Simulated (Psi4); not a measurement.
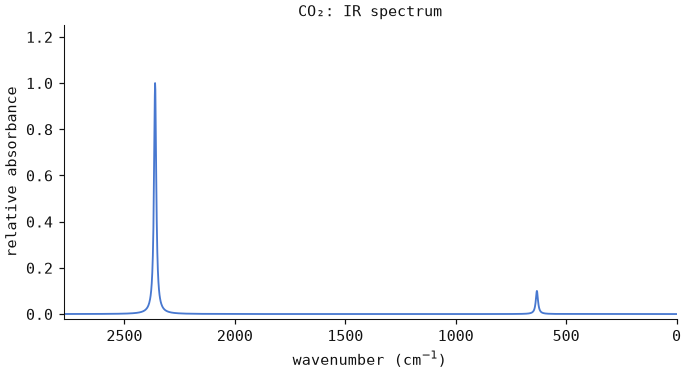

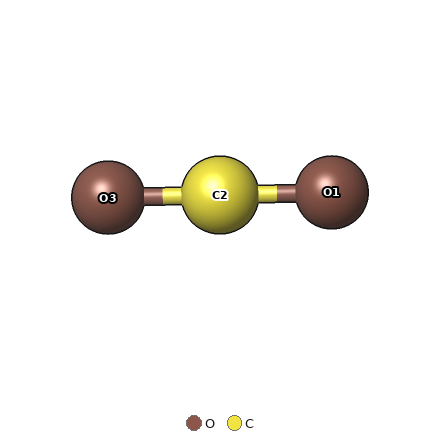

Infrared spectrum of CO₂, SMILES O=C=O. Unscaled harmonic wavenumbers and double-harmonic intensities, BP86/pcseg-1 (dispersion D3(BJ)), Psi4, at a geometry relaxed at this level, isolated molecule. Modes within 2 cm⁻¹ of each other count as one line, with their intensities summed. Lorentzian lines of 12 cm⁻¹ full width. Close modes add up in the curve.

> List the modes.

```csv
cm⁻¹,km/mol
632.3 (×2),53.4
1317.3,0.0
2361.0,533.5
```

Known limits of this run: double-zeta basis.

Time and hardware: the Psi4 run behind this (3 atoms in its input) needed 31 s on one thread of Intel Xeon Platinum 8259CL (Skylake/Cascade Lake). Command: `psi4 co2.in co2.out -n 1`. The host was shared, so the time is rough.
